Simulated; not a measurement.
A series of calculations on GeH$_{4}$O

Part 1: Relaxation

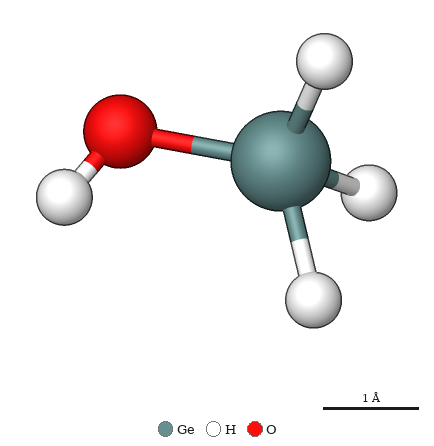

This is the input geometry for a relaxation of GeH$_{4}$O. The picture is a ball-and-stick view, seen at a tilt.

The run was meant to prepare an end point of a later path (reaction) calculation, from a guessed geometry; whether the relaxed structure still is that end point isn't judged here.

The calculation used RKS PBE0/def2-SVP.

Input
```yaml
crystal:
  periodic: [false, false, false]
  atoms:
    - { symbol: Ge, position_ang: [0.129588, 0.024311, 0.107404] }
    - { symbol: H, position_ang: [0.537262, -0.020795, 1.580349] }
    - { symbol: H, position_ang: [1.651183, -0.065251, 0.012099] }
    - { symbol: H, position_ang: [-0.551096, 1.289242, -0.409889] }
    - { symbol: O, position_ang: [-0.723728, -1.420952, -0.496522] }
    - { symbol: H, position_ang: [-1.159309, -1.896055, 0.21906] }
basis:
  gaussian: { orbitals: def2-SVP }
hamiltonian:
  xc: pbe0
relax:
  f_tol: 0.03
  max_steps: 50
output:
  orbitals: {}
```

Launched with:
```bash
dft run input.yaml --threads 1 --pin off --max-ram 2048MiB --backend cpu --events-out ev --progress --plain --runs-dir out
```

### Predict the outcome.

The atom that moves furthest after the best rigid fit is H3 (0.39 Å). Largest moves by element: H 0.39 Å, O 0.35 Å, Ge 0.18 Å. Among the contacts that change: Ge1–H2 1.529 → 1.544 Å, Ge1–H3 1.527 → 1.533 Å. Among the angles between lasting bonds that change: H2–Ge1–H3 78.0° → 111.1°, H3–Ge1–O5 114.1° → 104.4°, H2–Ge1–H4 118.0° → 109.4°. Over 7 accepted moves (9 points after the start) the energy falls by 14.6 kcal/mol. The largest force component goes from 1.5 to 0.0015 eV/Å. The line search rejected the trial steps at points 4, 7 of the run, counted from 0. The forces were under the threshold at step 6 (counted from 0), but the run went on from there. Cost: 19 s on 1 thread of Arm Neoverse V1, on a shared host, peak memory 0.12 GiB.

Final geometry:

```xyz
6

Ge    0.2637   -0.0221    0.2237
H     0.3221    0.0421    1.7651
H     1.6722   -0.0350   -0.3806
H    -0.5570    1.1717   -0.3097
O    -0.4602   -1.5628   -0.3073
H    -1.3569   -1.6835    0.0213
```

After the run, drawn alike:

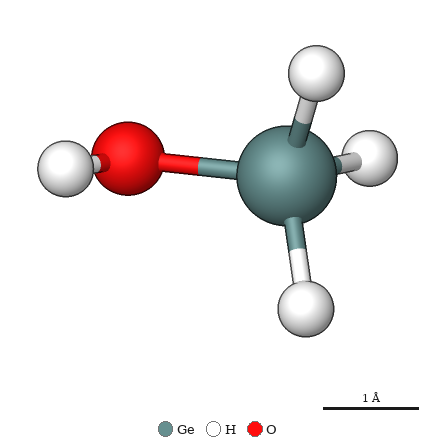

Part 2: Relaxation

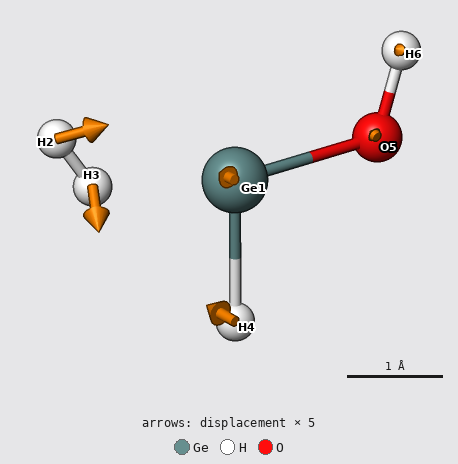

This is a relaxation of GeH4O. The starting structure is drawn; orange arrows show the displacements, 5 times their true length. The two geometries are superimposed by the best rigid fit.

The picture is a ball-and-stick view, seen at a tilt.

The run was meant to prepare an end point of a later path (reaction) calculation, from a guessed geometry; whether the relaxed structure still is that end point isn't judged here.

The calculation used RKS PBE0/def2-SVP. (no spin polarisation; force threshold 0.03 eV/Å; at most 50 steps)

> Which element moves most?

Hydrogen: up to 0.13 Å, against 0.06 Å for germanium.

> What did the optimiser do to the structure, and how much energy did it gain?

The energy falls by 4.43 kJ/mol in 5 accepted moves (7 points after the start). The largest force component goes from 1.8 to 0.025 eV/Å. The line search rejected the trial steps at points 2, 3 of the run, counted from 0. The largest move after the best rigid fit is that of H2, 0.13 Å. Largest moves by element: H 0.13 Å, Ge 0.06 Å, O 0.03 Å. Among the contacts that change: H2–H3 0.718 → 0.766 Å, Ge1–H4 1.609 → 1.599 Å. The run took 16 s on 1 thread of Arm Neoverse V1 (shared host), peak memory 0.12 GiB.

Limits of the set-up: the start holds two separate molecules, 2.7 Å apart at their closest, whose relative position is a soft coordinate and is computed without a dispersion correction.

Part 3: Path

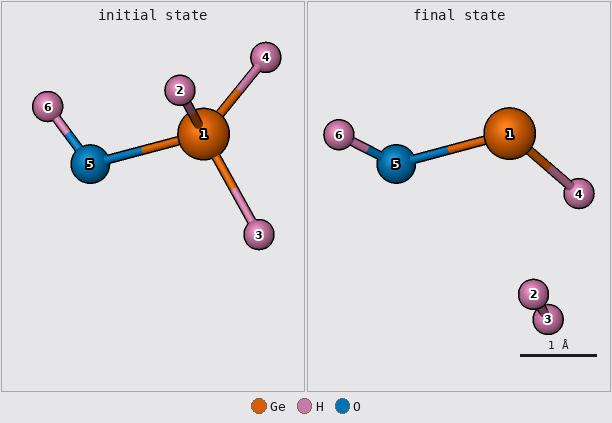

The two relaxed end points of a path for GeH4O. A ball-and-stick model, seen at a tilt.

All numbers below come from RKS PBE0/def2-SVP.

Set-up: 5 movable images; climbing image; force threshold 0.05 eV/Å; iteration limit 60.

Start:
```xyz
6

Ge    0.2628   -0.0212    0.2238
H     0.3219    0.0419    1.7652
H     1.6709   -0.0294   -0.3813
H    -0.5619    1.1705   -0.3082
O    -0.4568   -1.5637   -0.3080
H    -1.3529   -1.6875    0.0211
```

End:
```xyz
6

Ge   -0.8980    0.1099    0.4517
H     1.5444    0.0587    1.2914
H     1.7318    0.2508    0.5743
H    -0.2527    0.9874   -0.7184
O    -0.9342   -1.3811   -0.5446
H    -1.3074   -2.1152   -0.0418
```

**What barrier does the band find between them, and by what path?**

The energy climbs by 57.5 kcal/mol to image 3 and then falls by 27.6 kcal/mol, so the end point sits at +29.8 kcal/mol. Breaking: Ge1–H2 (1.54 → 1.56 at the top → 2.58 Å), Ge1–H3 (1.53 → 1.74 at the top → 2.64 Å). Forming: H2–H3 (2.54 → 1.31 at the top → 0.77 Å). The band converged in 17 iterations. The largest component of the band force went from 5.7 to 0.029 eV/Å. The climbing image converged on the top of the path. Its vibrational analysis gives one imaginary mode (1250i cm⁻¹), as a transition state must have.

Energies of the converged images:

```csv
image,path (Å),E (kcal/mol)
0,0.00,0.0
1,0.49,4.9
2,0.98,32.2
3,1.47,57.5
4,1.90,38.2
5,2.34,30.4
6,2.77,29.8
```

The geometry at the top of the path:

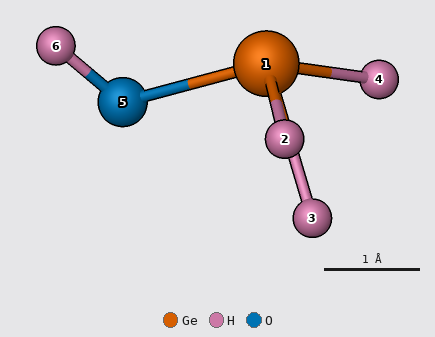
